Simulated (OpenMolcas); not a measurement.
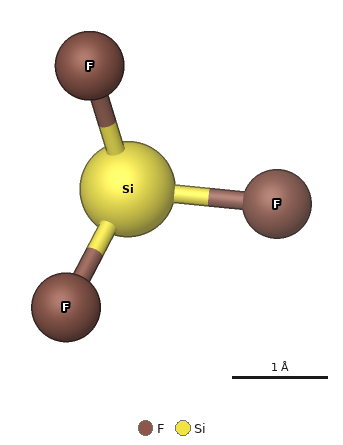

The input geometry (ball-and-stick view, seen at a tilt). Bond lengths as drawn: F–Si 1.58 Å.

## Single-point calculation, with input and output: SiF$_{3}$ (part 1 of 3)

The run: single-point calculation of SiF$_{3}$, multiplicity 2. Method and program: CASPT2/ANO-RCC-VDZ, DKH2 (OpenMolcas 26.06).

The geometry comes from this level: PBE0-D4/def2-TZVP.

### The input
```
* F3Si CASPT2

&gateway
  coord
  mol.xyz
  basis
  ANO-RCC-VDZ
  group
  NoSym
  ricd

&seward

&rasscf
  fileorb
  $CurrDir/step2.RasOrb
  spin
  2
  nactel
  5 0 0
  inactive
  18
  ras2
  5
  orblisting
  Few

&caspt2
  ipea
  0
  shift
  0.2
```

### File mol.xyz
```
4

F      0.784850    -0.507040     1.151700
Si    -0.282750     0.213060     0.234280
F     -0.994260    -0.892250    -0.644340
F      0.492160     1.186230    -0.741640
```

Run on 1 thread of AMD EPYC (Zen 3), 176 GiB of memory available, shared host.

Command:
```bash
export MOLCAS_MEM=1860
pymolcas step16.input > step16.log
```

### Output
```
--- Start Module: gateway ---

                                              &GATEWAY

                       available to each process: 1.9 GB of memory, 1 thread

++    Symmetry information:
      ---------------------

                    Character Table for C1

                             E
                    a        1  x, y, xy, Rz, z, xz, Ry, yz, Rx, I
--

++    Basis set information:
      ----------------------

      Basis set label: F.ANO-RCC...3S2P.

      Electronic valence basis set:
      ------------------
      Associated Effective Charge   9.000000 au
      Associated Actual Charge      9.000000 au
      Nuclear Model: Point charge

      Shell  nPrim  nBasis  Cartesian Spherical Contaminant
         s      14       3        X
         p       9       2        X

      Basis set label: SI.ANO-RCC...4S3P.

      Electronic valence basis set:
      ------------------
      Associated Effective Charge  14.000000 au
      Associated Actual Charge     14.000000 au
      Nuclear Model: Point charge

      Shell  nPrim  nBasis  Cartesian Spherical Contaminant
         s      17       4        X
         p      12       3        X

      Basis set label: F.ANO-RCC...3S2P.

      Electronic valence basis set:
      ------------------
      Associated Effective Charge   9.000000 au
      Associated Actual Charge      9.000000 au
      Nuclear Model: Point charge

      Shell  nPrim  nBasis  Cartesian Spherical Contaminant
         s      14       3        X
         p       9       2        X
--

++    Molecular structure info:
      -------------------------

                    ************************************************
                    **** Cartesian Coordinates / bohr, angstrom ****
                    ************************************************

     Center  Label                x              y              z                     x              y              z
        1      F1               1.483152      -0.958167       2.176398              0.784850      -0.507040       1.151700
        2      SI2             -0.534320       0.402625       0.442725             -0.282750       0.213060       0.234280
        3      F3              -1.878879      -1.686108      -1.217626             -0.994260      -0.892250      -0.644340
        4      F4               0.930048       2.241650      -1.401496              0.492160       1.186230      -0.741640

                    ***************************************
                    *    InterNuclear Distances / bohr    *
                    ***************************************

               1 F1            2 SI2           3 F3            4 F4
    1 F1       0.000000
    2 SI2      2.987903        0.000000
    3 F3       4.832447        2.987877        0.000000
    4 F4       4.831778        2.987899        4.832304        0.000000

                    *******************************************
                    *    InterNuclear Distances / angstrom    *
                    *******************************************

               1 F1            2 SI2           3 F3            4 F4
    1 F1       0.000000
    2 SI2      1.581130        0.000000
    3 F3       2.557221        1.581117        0.000000
    4 F4       2.556867        1.581128        2.557145        0.000000

                    **************************************
                    *    Valence Bond Angles / degree    *
                    **************************************
                          Atom centers                 Phi
                      1 F1       2 SI2      3 F3       107.93
                      1 F1       2 SI2      4 F4       107.91
                      3 F3       2 SI2      4 F4       107.93
--

            Nuclear Potential Energy            176.79845118 au

--- Stop Module: gateway /rc=_RC_ALL_IS_WELL_ ---
--- Module gateway spent 1 second ---

--- Start Module: seward ---

                                              &SEWARD

                       available to each process: 1.9 GB of memory, 1 thread

               SEWARD will generate:
                  Multipole Moment integrals up to order  2
                  Kinetic Energy integrals
                  Nuclear Attraction integrals (point charge)
                  One-Electron Hamiltonian integrals
                  Velocity integrals
                  Relativistic Douglas-Kroll-Hess integrals:
                    - Parametrization         : EXP
                    - DKH order of Hamiltonian: 2
                    - DKH order of Properties : 0
                         - multipole moment operators
                         - electric potential operators
                         - contact operators
                  Orbital angular momentum around ( -0.0565   0.0425   0.0468 )
                  Velocity quadrupole around ( -0.0565   0.0425   0.0468 )
                  Atomic mean-field integrals
                  RI decomposed two-electron repulsion integrals stored Cholesky style
                   - acCD auxiliary basis
                   - CD Threshold:   1.00E-04

                   Integrals are discarded if absolute value <: 1.00E-14
                   Integral cutoff threshold is set to       <: 1.00E-16

            Nuclear Potential Energy            176.79845118 au

      Basis set specifications :
      Symmetry species         a
      Basis functions           40

--- Stop Module: seward /rc=_RC_ALL_IS_WELL_ ---
--- Module seward spent 2 seconds ---

--- Start Module: rasscf ---

                                              &RASSCF

                       available to each process: 1.9 GB of memory, 1 thread

      Header of the ONEINT file:
      --------------------------

      OrdInt status: non-squared

      Cartesian coordinates in angstrom:
      -----------------------------------------------------
      No.  Label        X            Y            Z
      -----------------------------------------------------
       1   F1         0.78485000  -0.50704000   1.15170000
       2   SI2       -0.28275000   0.21306000   0.23428000
       3   F3        -0.99426000  -0.89225000  -0.64434000
       4   F4         0.49216000   1.18623000  -0.74164000
      -----------------------------------------------------
      Nuclear repulsion energy =  176.79845118

++    Wave function specifications:
      -----------------------------

      Number of closed shell electrons          36
      Number of electrons in active shells       5
      Max number of holes in RAS1 space          0
      Max nr of electrons in RAS3 space          0
      Number of inactive orbitals               18
      Number of active orbitals                  5
      Number of secondary orbitals              17
      Spin quantum number                      0.5
      State symmetry                             1
--

++    Orbital specifications:
      -----------------------

      Symmetry species                           1
                                                 a
      Frozen orbitals                            0
      Inactive orbitals                         18
      Active orbitals                            5
      RAS1 orbitals                              0
      RAS2 orbitals                              5
      RAS3 orbitals                              0
      Secondary orbitals                        17
      Deleted orbitals                           0
      Number of basis functions                 40
--

++    CI expansion specifications:
      ----------------------------

      Number of CSFs                            75
      Number of determinants                   100
      Number of root(s) required                 1
      Root chosen for geometry opt.              1
      CI root used                               1

      highest root included in the CI            1
      max. size of the explicit Hamiltonian     75
--

++    Optimization specifications:
      ----------------------------

      RASSCF algorithm: LK RI/DF
      Maximum number of macro iterations       200
      Maximum number of SX iterations          100
      Threshold for RASSCF energy            1.000E-08
      Threshold for max MO rotation          1.000E-01
      Threshold for max BLB element          1.000E-04
      Level shift parameter                  5.000E-01
      Make Quasi-Newton update
--

      The MO-coefficients are taken from the file:
      step2.RasOrb
      Title: RASSCF average (pseudo-natural) orbitals

      Total molecular charge    0.00

      ************************************************************************************************************************
      *                                            Wave function control section                                             *
      ************************************************************************************************************************

                                         RASSCF iterations: Energy and convergence statistics
                                         ----------------------------------------------------

          iter iter root      energy       change     param      element    value   shift minimum  type update hh:mm:ss
 Nr of preliminary CI iterations:   1
        1   1    5    1  -588.23905638    0.00E+00   5.75E-05    9  39 1  2.98E-05   0.10   0.00    SX    NO    0:00:00
        2   1    4    1  -588.23905638    1.85E-09   4.05E-05    9  39 1 -1.80E-05   0.10   0.00    SX    NO    0:00:00
        3   1    4    1  -588.23905638   -1.84E-09   3.32E-05    9  39 1  1.19E-05   0.10   0.00    SX    NO    0:00:00
        4   1    4    1  -588.23905638   -8.47E-10   2.71E-05    9  39 1 -7.27E-06   0.10   0.00    SX    NO    0:00:00
      Convergence after  4 iterations
        5   1    4    1  -588.23905639   -6.59E-09   2.71E-05    9  39 1  4.76E-06   0.10   0.00    SX    NO    0:00:00

      ************************************************************************************************************************
                                                      Wave function printout:
                       occupation of active orbitals, and spin coupling of open shells (u,d: Spin up or down)
      ************************************************************************************************************************

      Note: transformation to natural orbitals
      has been made, which may change the order of the CSFs.

      printout of CI-coefficients larger than  0.05 for root  1
      energy=    -588.239056
      conf/sym  11111     Coeff  Weight
             1  22u00  -0.99150 0.98307
            33  20u02  -0.05159 0.00266
            36  uduud   0.06749 0.00455

      Natural orbitals and occupation numbers for root  1
      sym 1:   1.985796   1.981655   1.001202   0.013359   0.017988

      ************************************************************************************************************************
      *                                                    Final results                                                     *
      ************************************************************************************************************************

++    Final optimization conditions:
      ------------------------------

      Average CI energy                            -588.23905639
      RASSCF energy for state  1                   -588.23905639
      Super-CI energy                                -0.00000000
      RASSCF energy change                           -0.00000001
      Max change in MO coefficients              -3.042E-05
      Max non-diagonal density matrix element     2.712E-05
      Maximum BLB matrix element                  4.762E-06
      (orbital pair   9,  39 in symmetry   1)
      Norm of electronic gradient            1.458E-05
--

      Final state energy(ies):
      ------------------------

::    RASSCF root number  1 Total energy:   -588.23905639

++    Molecular orbitals:
      -------------------

      Pseudonatural active orbitals and approximate occupation numbers

      Molecular orbitals for symmetry species 1: a

      Orbital                 1         2         3         4         5         6         7         8         9        10
      Energy           -69.1746  -26.3501  -26.3500  -26.3384   -6.3820   -4.4609   -4.4608   -4.4578   -1.6613   -1.5489
      Occ. No.           2.0000    2.0000    2.0000    2.0000    2.0000    2.0000    2.0000    2.0000    2.0000    2.0000
```

Run time: the OpenMolcas run behind this (4 atoms in its input) took 6.9 s of wall time on one thread of AMD EPYC 7R43 (Zen 3). The machine was shared with other jobs, which can slow a run.
